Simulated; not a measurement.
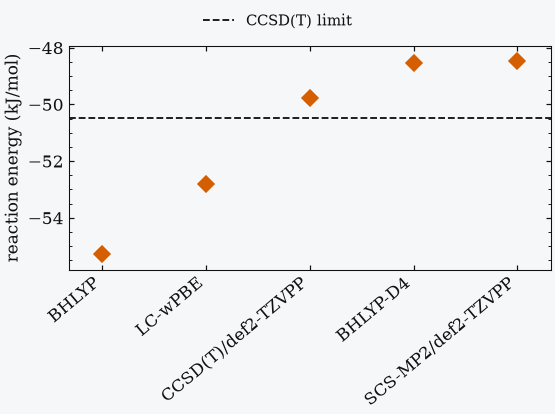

Electronic reaction energy of GeHSeCl₃ ([Cl][Ge]([Cl])([Cl])[SeH]) + GaNH₄ ([NH2][GaH2]) → GaNH₄Se ([NH2][GaH][SeH]) + GeHCl₃ ([Cl][GeH]([Cl])[Cl]) (SMILES in brackets) at several levels (functionals in def2-TZVPP unless a basis is named), isolated molecules at PBE0-D4 triple-zeta geometries, minima by their frequencies, no zero-point or thermal terms. The line is frozen-core CCSD(T) at the basis limit (MP2 extrapolated from triple and quadruple zeta, plus CCSD(T) less MP2 in a smaller set). No dispersion term is added to BHLYP and LC-wPBE. The distance of CCSD(T)/def2-TZVPP and SCS-MP2/def2-TZVPP to the limit includes basis error.

Question: Which level comes closest to the line (CCSD(T) limit), and which misses most?

Answer: Closest CCSD(T)/def2-TZVPP (−49.8 kJ/mol), against −50.5 kJ/mol; farthest BHLYP (−55.3 kJ/mol).

Question: What range do the values span, the line included?

Answer: From −55.3 kJ/mol (BHLYP) to −48.5 kJ/mol (SCS-MP2/def2-TZVPP).

Known limits of this run: no scalar relativity up to krypton; outer-core shells are correlated without core-valence functions, which makes the correlated values less sure.
